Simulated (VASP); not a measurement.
**Single-point calculation, with input and output: Ge**

The run: single-point calculation of Ge (Fd-3m, 2 atoms in the cell). Method and program: DFT, plane waves, PAW, settings varied from a PBE run (VASP 6.6.1).

The structure was built on a prototype by a generator. The geometry comes from this level: r2SCAN (a point of a series of strains).

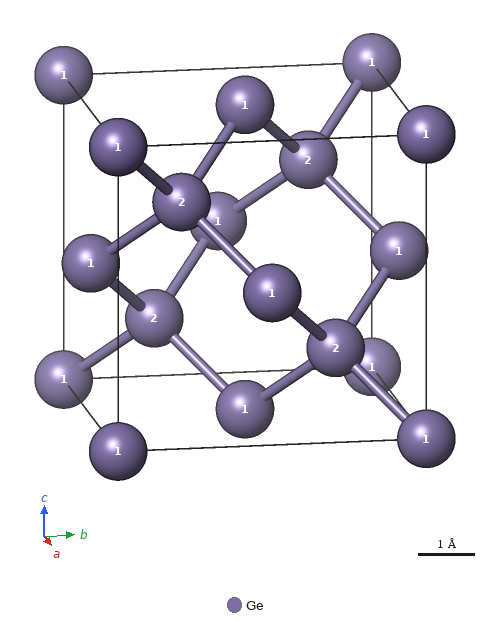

*The input geometry (ball-and-stick view of the cell 4 times as large as that of the calculation, set on its symmetry axes, seen slightly off an axis; atoms are numbered from 1 in the order of the input).*

### INCAR
```
ENCUT = 520.000000
SIGMA = 0.020000
EDIFF = 1.00e-07
GGA = PE
PREC = Accurate
IBRION = -1
ISIF = 2
ISMEAR = -1
NBANDS = 21
NELM = 120
NSW = 0
LASPH = .TRUE.
LCHARG = .FALSE.
LWAVE = .FALSE.
NELECT = 27.5
LMAXMIX = 4
LREAL = .TRUE.
```

### KPOINTS
```
KPOINTS created by Atomic Simulation Environment
0
Gamma
8 8 8
0 0 0
```

### POSCAR
```
Ge
 1.0000000000000000
     0.0000000000000000    2.8368735121270001    2.8368735121270001
     2.8368735121270001   -0.0000000000000000    2.8368735121270001
     2.8368735121270001    2.8368735121270001   -0.0000000000000000
 Ge
   2
Cartesian
 -0.0000000000000000 -0.0000000000000000 -0.0000000000000000
  1.4184367560634998  1.4184367560634998  1.4184367560634998
```

Machine: 1 CPU thread, shared host.

Run as:
```bash
mpirun -np 1 vasp_std
```

### OSZICAR
```
N       E                     dE             d eps       ncg     rms          rms(c)
DAV:   1     0.180596445172E+03    0.18060E+03   -0.13848E+04  1337   0.341E+03
DAV:   2     0.163516241056E+02   -0.16424E+03   -0.16003E+03  1223   0.615E+02
DAV:   3    -0.100009846463E+02   -0.26353E+02   -0.26223E+02  1413   0.140E+02
DAV:   4    -0.109049346539E+02   -0.90395E+00   -0.90328E+00  1363   0.305E+01
DAV:   5    -0.109202962888E+02   -0.15362E-01   -0.15361E-01  1398   0.436E+00    0.282E+00
DAV:   6    -0.110048039211E+02   -0.84508E-01   -0.66787E-02  1613   0.339E+00    0.160E+00
DAV:   7    -0.109936107314E+02    0.11193E-01   -0.18187E-02  1654   0.136E+00    0.136E-01
DAV:   8    -0.109940682367E+02   -0.45751E-03   -0.15748E-03  1313   0.380E-01    0.664E-02
DAV:   9    -0.109943611748E+02   -0.29294E-03   -0.29874E-04  1338   0.140E-01    0.114E-02
DAV:  10    -0.109943754585E+02   -0.14284E-04   -0.25739E-05  1403   0.715E-02    0.406E-03
DAV:  11    -0.109943780690E+02   -0.26105E-05   -0.26922E-06  1303   0.142E-02    0.208E-03
DAV:  12    -0.109943785834E+02   -0.51432E-06   -0.86644E-07  1160   0.103E-02    0.220E-04
DAV:  13    -0.109943786005E+02   -0.17145E-07   -0.14350E-08   883   0.108E-03
   1 F= -.10994379E+02 E0= -.10992826E+02  d E =-.310564E-02
```

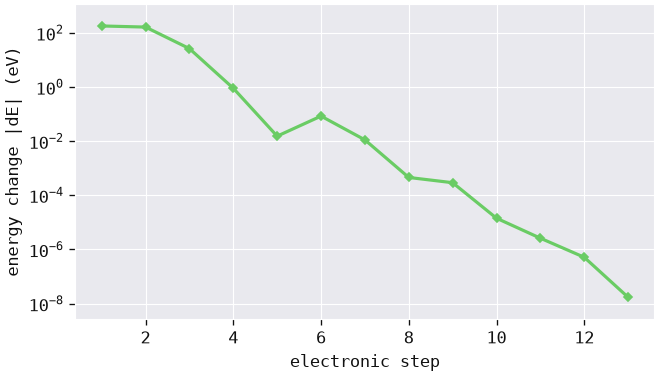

*Convergence of the self-consistent field: energy change |dE| against the electronic step.*

It takes 13 electronic steps. The density is held fixed in the first few steps, and dE rises again when its update begins.

### Parts of OUTCAR
```
k-points           NKPTS =     29   k-points in BZ     NKDIM =     29   number of bands    NBANDS=     21

   NELECT =      27.5000    total number of electrons

   dimension x,y,z NGX =    30 NGY =   30 NGZ =   30
   dimension x,y,z NGXF=    60 NGYF=   60 NGZF=   60

  energy-cutoff  :      520.00
  volume of cell :       45.66
      direct lattice vectors                 reciprocal lattice vectors
     0.000000000  2.836873512  2.836873512    -0.176250368  0.176250368  0.176250368
     2.836873512  0.000000000  2.836873512     0.176250368 -0.176250368  0.176250368
     2.836873512  2.836873512  0.000000000     0.176250368  0.176250368 -0.176250368

 k-points in reciprocal lattice and weights: KPOINTS created by Atomic Simulation Env
   0.00000000  0.00000000  0.00000000       0.002
   0.12500000  0.00000000  0.00000000       0.016
   0.25000000  0.00000000  0.00000000       0.016
   0.37500000  0.00000000  0.00000000       0.016
   0.50000000  0.00000000  0.00000000       0.008
   0.12500000  0.12500000  0.00000000       0.012
   0.25000000  0.12500000  0.00000000       0.047
   0.37500000  0.12500000  0.00000000       0.047
   0.50000000  0.12500000  0.00000000       0.047
  -0.37500000  0.12500000  0.00000000       0.047
  -0.25000000  0.12500000  0.00000000       0.047
  -0.12500000  0.12500000  0.00000000       0.023
   0.25000000  0.25000000  0.00000000       0.012
   0.37500000  0.25000000  0.00000000       0.047
   0.50000000  0.25000000  0.00000000       0.047
  -0.37500000  0.25000000  0.00000000       0.047
  -0.25000000  0.25000000  0.00000000       0.023
   0.37500000  0.37500000  0.00000000       0.012
   0.50000000  0.37500000  0.00000000       0.047
  -0.37500000  0.37500000  0.00000000       0.023
   0.50000000  0.50000000  0.00000000       0.006
   0.37500000  0.25000000  0.12500000       0.047
   0.50000000  0.25000000  0.12500000       0.094
  -0.37500000  0.25000000  0.12500000       0.047
   0.50000000  0.37500000  0.12500000       0.047
  -0.37500000  0.37500000  0.12500000       0.094
  -0.25000000  0.37500000  0.12500000       0.047
  -0.37500000  0.50000000  0.12500000       0.023
  -0.25000000  0.50000000  0.25000000       0.012

 E-fermi :   3.4665

 k-point     1 :       0.0000    0.0000    0.0000
  band No.  band energies     occupation
      1     -20.1628      2.00000
      2     -20.1628      2.00000
      3     -20.1628      2.00000
      4     -20.1243      2.00000
      5     -20.1243      2.00000
      6     -19.9222      2.00000
      7     -19.9222      2.00000
      8     -19.9222      2.00000
      9     -19.9093      2.00000
     10     -19.9093      2.00000
     11      -7.8057      2.00000
     12       4.7617      0.00000
     13       4.8492      0.00000
     14       4.8492      0.00000
     15       4.8492      0.00000
     16       7.5337      0.00000
     17       7.5337      0.00000
     18       7.5337      0.00000
     19      11.6557      0.00000
     20      14.5014      0.00000
     21      14.5014      0.00000

 k-point     2 :       0.1250    0.0000    0.0000
  band No.  band energies     occupation
      1     -20.1702      2.00000
      2     -20.1702      2.00000
      3     -20.1603      2.00000
      4     -20.1138      2.00000
      5     -20.1138      2.00000
      6     -19.9335      2.00000
      7     -19.9335      2.00000
      8     -19.9251      2.00000
      9     -19.8996      2.00000
     10     -19.8996      2.00000
     11      -7.6189      2.00000
     12       2.4849      2.00000
     13       4.5326      0.00000
     14       4.5326      0.00000
     15       5.8987      0.00000
     16       7.9643      0.00000
     17       7.9643      0.00000
     18       8.4044      0.00000
     19      12.5336      0.00000
     20      13.6776      0.00000
     21      13.6776      0.00000

 k-point     3 :       0.2500    0.0000    0.0000
  band No.  band energies     occupation
      1     -20.1799      2.00000
      2     -20.1799      2.00000
      3     -20.1541      2.00000
      4     -20.0972      2.00000
      5     -20.0972      2.00000
      6     -19.9467      2.00000
      7     -19.9467      2.00000
      8     -19.9323      2.00000
      9     -19.8899      2.00000
     10     -19.8899      2.00000
     11      -7.0778      2.00000
     12       0.1739      2.00000
     13       4.0028      0.00000
     14       4.0028      0.00000
     15       5.5939      0.00000
     16       8.6009      0.00000
     17       8.6009      0.00000
     18      10.5249      0.00000
     19      13.2571      0.00000
     20      13.4280      0.00000
     21      13.4280      0.00000

 k-point     4 :       0.3750    0.0000    0.0000
  band No.  band energies     occupation
      1     -20.1850      2.00000
      2     -20.1850      2.00000
      3     -20.1478      2.00000
      4     -20.0868      2.00000
      5     -20.0868      2.00000
      6     -19.9537      2.00000
      7     -19.9537      2.00000
      8     -19.9396      2.00000
      9     -19.8849      2.00000
     10     -19.8849      2.00000
     11      -6.2903      2.00000
     12      -1.7343      2.00000
     13       3.6224      0.00082
     14       3.6224      0.00082
     15       5.2480      0.00000
     16       8.7893      0.00000
     17       8.7893      0.00000
     18      12.4004      0.00000
     19      13.3436      0.00000
     20      14.5533      0.00000
     21      14.5533      0.00000

 k-point     5 :       0.5000    0.0000    0.0000
  band No.  band energies     occupation
      1     -20.1864      2.00000
      2     -20.1864      2.00000
      3     -20.1451      2.00000
      4     -20.0839      2.00000
      5     -20.0839      2.00000
      6     -19.9553      2.00000
      7     -19.9553      2.00000
      8     -19.9428      2.00000
      9     -19.8835      2.00000
     10     -19.8835      2.00000
     11      -5.7737      2.00000
     12      -2.6323      2.00000
     13       3.4893      0.48450
     14       3.4893      0.48441
     15       5.1218      0.00000
     16       8.7727      0.00000
     17       8.7728      0.00000
     18      12.3848      0.00000
     19      15.5923      0.00000
     20      15.9024      0.00000
     21      16.2276      0.00000

 [... the levels of 23 k-points are left out ...]

 k-point    29 :      -0.2500    0.5000    0.2500
  band No.  band energies     occupation
      1     -20.2086      2.00000
      2     -20.2085      2.00000
      3     -20.0702      2.00000
      4     -20.0697      2.00000
      5     -20.0219      2.00000
      6     -20.0217      2.00000
      7     -19.9916      2.00000
      8     -19.9915      2.00000
      9     -19.8584      2.00000
     10     -19.8584      2.00000
     11      -3.9045      2.00000
     12      -3.9036      2.00000
     13       1.1255      2.00000
     14       1.1257      2.00000
     15       9.2479      0.00000
     16       9.2482      0.00000
     17       9.7987      0.00000
     18       9.7999      0.00000
     19      15.9140      0.00000
     20      15.9208      0.00000
     21      17.9563      0.00000

  Total       -3.3976325     -3.3976325     -3.3976325      0.0000000      0.0000000     -0.0000000
  in kB     -119.2166933   -119.2166933   -119.2166933      0.0000000      0.0000000     -0.0000000
  external PRESSURE =    -119.2166933 kB  Pullay stress =       0.0000000 kB

 POSITION                                       TOTAL-FORCE (eV/Angst)
 -----------------------------------------------------------------------------------
      0.00000      0.00000      0.00000         0.000000      0.000000      0.000000
      1.41844      1.41844      1.41844        -0.000000     -0.000000     -0.000000
 -----------------------------------------------------------------------------------
    total drift:                                0.000000      0.000000      0.000000

  FREE ENERGIE OF THE ION-ELECTRON SYSTEM (eV)
  ---------------------------------------------------
  free  energy   TOTEN  =       -10.9943786005 eV

  energy  without entropy=      -10.9912729590  energy(sigma->0) =      -10.99282578
```

### Summary

```json
{"quantity": "outcome", "value": "converged"}
{"quantity": "space group (tolerance 0.01 Å)", "value": "Fd-3m (227)"}
{"quantity": "electrons treated", "value": "27.500"}
{"quantity": "free energy", "value": "−10.9944 eV"}
{"quantity": "Fermi energy", "value": "3.466 eV"}
{"quantity": "pressure", "value": "−11.92 GPa"}
{"quantity": "largest force (length of the vector)", "value": "under 0.001 eV/Å"}
{"quantity": "wall time", "value": "46 s"}
{"quantity": "peak memory", "value": "0.17 GiB"}
```

Settings chosen away from the usual ones: NELECT changed by -0.5 from the neutral count; LMAXMIX = 4; LREAL = .TRUE.. These settings are looser than, or depart from, a standard set-up, so the numbers are not reference values for this system.

Hardware used: one MPI rank of Intel Xeon Platinum 8488C. The machine was shared with other jobs.
